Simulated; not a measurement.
# Single-point calculation of GaP₄

- system: GaP₄ (Im-3m, 5 atoms in the cell)
- method: DFT, PBE, plane waves, PAW

The structure was made by a generator, so it may or may not be a known phase. The run did not end well. Figures and captions count atoms from 1; the log counts them from 0 in places.

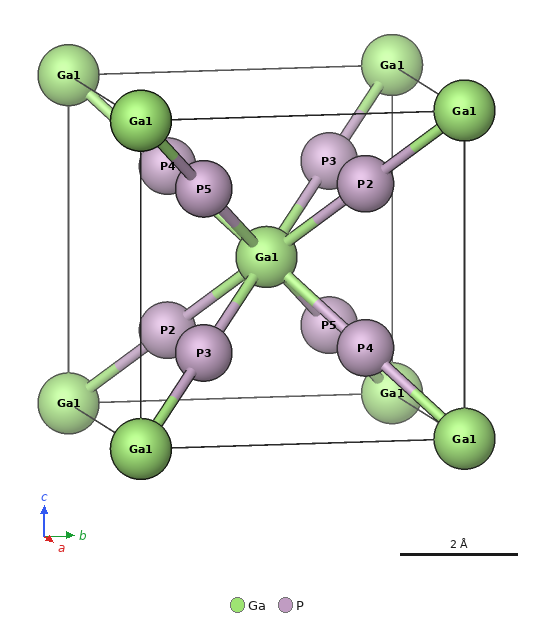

The structure as given in the input (ball-and-stick view of the cell 2 times as large as that of the calculation, set on its symmetry axes, seen slightly off an axis; atoms are numbered from 1 in the order of the input). An atom can appear more than once, as a periodic image. Near neighbours in the periodic cell (some may lie outside the picture): Ga has 8 P at 2.47 Å; P has 2 Ga at 2.47 Å.

### Input
```yaml
crystal:
  lattice:
    - [-2.8522823239, 2.8522823239, 2.8522823239]
    - [2.8522823239, -2.8522823239, 2.8522823239]
    - [2.8522823239, 2.8522823239, -2.8522823239]
  atoms:
    - { symbol: Ga, position: [0.0, 0.0, 0.0], spin: 0.2 }
    - { symbol: P, position: [0.5, 0.5, 0.5], spin: 0.2 }
    - { symbol: P, position: [0.5, 0.0, 0.0], spin: 0.2 }
    - { symbol: P, position: [0.0, 0.0, 0.5], spin: 0.2 }
    - { symbol: P, position: [0.0, 0.5, 0.0], spin: 0.2 }
  symmetry: { detect: false }
basis:
  ecutwfc: 420
kpoints:
  mp_grid: { grid: [10, 10, 10] }
hamiltonian:
  xc: pbe
scf:
  occupations: { method: gaussian, width: 0.1 }
output:
  forces: true
  eigenvalues: true
  stress: true
magnetization:
  spin_polarized: true
```

Launch command:
```bash
dft run input.yaml --threads 1 --pin off --max-ram 2560MiB --backend cpu --events-out ev --progress --plain --runs-dir out
```

### Output
```
Engine: dft, x86_64-unknown-linux-gnu
Pseudopotentials: kind: paw
Pseudopotential: Ga, paw, valence charge 13, recommended cutoff 420 eV (normal), Ga.paw
Pseudopotential: P, paw, valence charge 5, recommended cutoff 420 eV (normal), P.paw
Functional definition: PBE
  parameter kappa = 0.804
  parameter beta = 0.06672455060314922
  exchange = pbe_x(kappa = kappa, mu = beta*pi^2/3)
  correlation = pbe_c(beta = beta)
Crystal: 5 atoms, lattice volume = 92.819 Å³
Basis set: ecut = 420 eV, 1865 PW (Γ), exchange–correlation on 72×72×72 points (8 copies of the dense FFT grid, shifted against one another)
Bands: 22, of which v1, the nominal top of the filled ones, is band 17 counted from 1 (16 counted from 0)
Symmetry: 1 space group operations
k-points: 504 of 1000 (time reversal used)
Non-local potential: Ga, projectors of the file, l = 0: 2, l = 1: 2, l = 2: 3, l = 3: 1
Non-local potential: P, projectors of the file, l = 0: 2, l = 1: 2, l = 2: 2
PAW form: soft (Blöchl's): semilocal exchange-correlation on the pseudo side does not see the compensation charge
PAW one-centre angular grid: Ga, 590 points (default); XC on 64 Gauss nodes
PAW one-centre angular grid: P, 110 points (default); XC on 64 Gauss nodes
Initial density: superposition of atomic densities (chi_scale 0.1, normalization cell)
Starting moments: Σ|m| = 1 μB on 5 of 5 sites
Initial wavefunctions: pseudopotential atomic-orbital guess
Functional: x = pbe(κ = 0.804, μ = 0.2195149727645171), c = pbe(β = 0.06672455060314922)
iter 1 solved again at ethr=9.70e-4 eV; its pass at ethr=3.10e-3 eV (dr2=3.20e-1 eV) is discarded
SCF iter   1: F=—  HF=-6802.305100 eV  |F-HF|=—  |Δ(HF+E_count)|=         —  Δρ=1.51e-2 (↑1.49e-2 ↓1.51e-2)  dr2=3.24e-1  dr2_m=9.70e-2  M=0.194 μB ∫|m|=0.194 μB  β_m=0.30  ethr=9.70e-4  ⟨swp⟩=1.2  Hψ=154182  notcnv=0
preconditioner: auto → Kerker (q_TF=auto, 2.296 Å⁻¹)  [metal: Δε(μ)=0.018 eV  Ē_g=10.481 eV  σ=0.100 eV  W_gap=0.10  n_scr=18 (ndim 8)  ℏωp=22.1 eV  f_vac=0.000  D(μ)=2.25/eV (n_scr^D=12)]
spin=Collinear: Kerker preconditioning applied to the charge; magnetization (m = ρ↑ − ρ↓) channel mixes plain (no charge-response kernel on spin).
SCF iter   2: F=—  HF=-6802.285760 eV  |F-HF|=—  |Δ(HF+E_count)|=   1.93e-2  Δρ=1.18e-2 (↑1.07e-2 ↓1.18e-2)  dr2=1.87e-1  dr2_m=5.00e-2  M=0.147 μB ∫|m|=0.147 μB  β_m=0.30  ethr=9.70e-4  ⟨swp⟩=1.7  Hψ=23862  notcnv=0
SCF iter   3: F=—  HF=-6802.268334 eV  |F-HF|=—  |Δ(HF+E_count)|=   1.74e-2  Δρ=6.39e-3 (↑4.96e-3 ↓6.39e-3)  dr2=8.80e-3  dr2_m=2.59e-2  M=0.108 μB ∫|m|=0.108 μB  β_m=0.30  ethr=5.66e-4  ⟨swp⟩=2.0  Hψ=43942  notcnv=0
SCF iter   4: F=—  HF=-6802.273695 eV  |F-HF|=—  |Δ(HF+E_count)|=   5.36e-3  Δρ=4.15e-3 (↑3.95e-3 ↓4.15e-3)  dr2=2.84e-3  dr2_m=1.34e-2  M=0.081 μB ∫|m|=0.081 μB  β_m=0.30  ethr=2.67e-5  ⟨swp⟩=2.0  Hψ=27216  notcnv=0
SCF iter   5: F=—  HF=-6802.277676 eV  |F-HF|=—  |Δ(HF+E_count)|=   3.98e-3  Δρ=2.93e-3 (↑2.93e-3 ↓2.89e-3)  dr2=8.78e-4  dr2_m=7.00e-3  M=0.062 μB ∫|m|=0.062 μB  β_m=0.30  ethr=8.59e-6  ⟨swp⟩=2.1  Hψ=37342  notcnv=0
SCF iter   6: F=—  HF=-6802.279744 eV  |F-HF|=—  |Δ(HF+E_count)|=   2.07e-3  Δρ=2.15e-3 (↑2.02e-3 ↓2.15e-3)  dr2=7.72e-5  dr2_m=3.67e-3  M=0.047 μB ∫|m|=0.047 μB  β_m=0.30  ethr=2.66e-6  ⟨swp⟩=2.0  Hψ=38113  notcnv=0
SCF iter   7: F=—  HF=-6802.280727 eV  |F-HF|=—  |Δ(HF+E_count)|=   9.83e-4  Δρ=1.52e-3 (↑1.50e-3 ↓1.52e-3)  dr2=1.98e-5  dr2_m=1.93e-3  M=0.036 μB ∫|m|=0.036 μB  β_m=0.30  ethr=2.34e-7  ⟨swp⟩=2.0  Hψ=38732  notcnv=0
Mixer restart at iter 7: flushing history
spin-set hold released at iteration 7 (site moments contracting): the magnetisation degrees of freedom join the quasi-Newton model from the next iteration; the mixer history was flushed
SCF iter   8: F=—  HF=-6802.281288 eV  |F-HF|=—  |Δ(HF+E_count)|=   5.61e-4  Δρ=1.11e-3 (↑1.11e-3 ↓1.10e-3)  dr2=1.28e-5  dr2_m=1.03e-3  M=0.027 μB ∫|m|=0.027 μB  β_m=0.65  ethr=6.00e-8  ⟨swp⟩=2.1  Hψ=36481  notcnv=0
SCF iter   9: F=—  HF=-6802.282066 eV  |F-HF|=—  |Δ(HF+E_count)|=   7.78e-4  Δρ=8.64e-5 (↑8.64e-5 ↓8.29e-5)  dr2=7.98e-7  dr2_m=5.97e-6  M=0.003 μB ∫|m|=0.003 μB  β_m=0.75  ethr=3.89e-8  ⟨swp⟩=2.9  Hψ=43477  notcnv=0
SCF iter  10: F=—  HF=-6802.282074 eV  |F-HF|=—  |Δ(HF+E_count)|=   8.49e-6  Δρ=4.38e-5 (↑3.08e-5 ↓4.38e-5)  dr2=9.19e-7  dr2_m=8.61e-7  M=0.001 μB ∫|m|=0.001 μB  β_m=0.73  ethr=2.42e-9  ⟨swp⟩=2.5  Hψ=46602  notcnv=0
SCF iter  11: F=—  HF=-6802.282075 eV  |F-HF|=—  |Δ(HF+E_count)|=   4.37e-7  Δρ=9.70e-6 (↑9.70e-6 ↓9.37e-6)  dr2=7.24e-8  dr2_m=5.79e-8  M=0.000 μB ∫|m|=0.000 μB  β_m=0.78  ethr=3.03e-10  ⟨swp⟩=5.3  Hψ=126628  notcnv=0
```

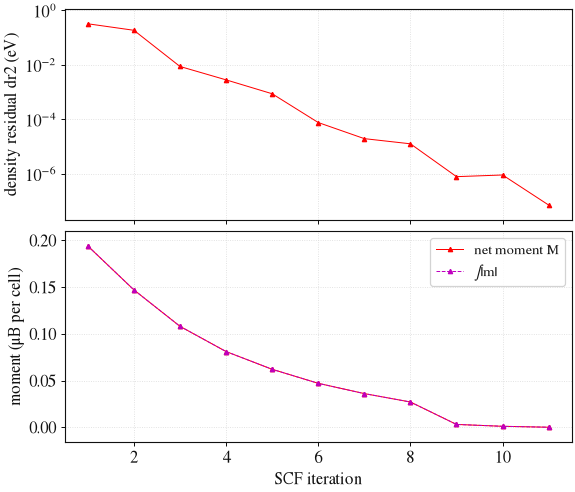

Convergence of the self-consistent field: density residual dr2 and magnetic moment against the SCF iteration. The run ended after 11 iterations. The net moment goes from 0.2 to 0.0 μB per cell, and ∫|m| falls to zero.

### What the run reported

| quantity | value |
| --- | --- |
| outcome | stopped at the time limit |
| space group (tolerance 0.01 Å) | Im-3m (229) |
| hardware | 1 thread of Intel Xeon @ 2.50GHz (Skylake/Cascade Lake), 189 GiB of memory available, shared host |
| wall time | 6.7 min |
| peak memory | 1.6 GiB |

### Diagnosis

Settings chosen away from the usual ones: magnetization set to {"spin_polarized": true}; crystal.symmetry set to {"detect": false}. The run was cut off by its time limit, so the output is incomplete.
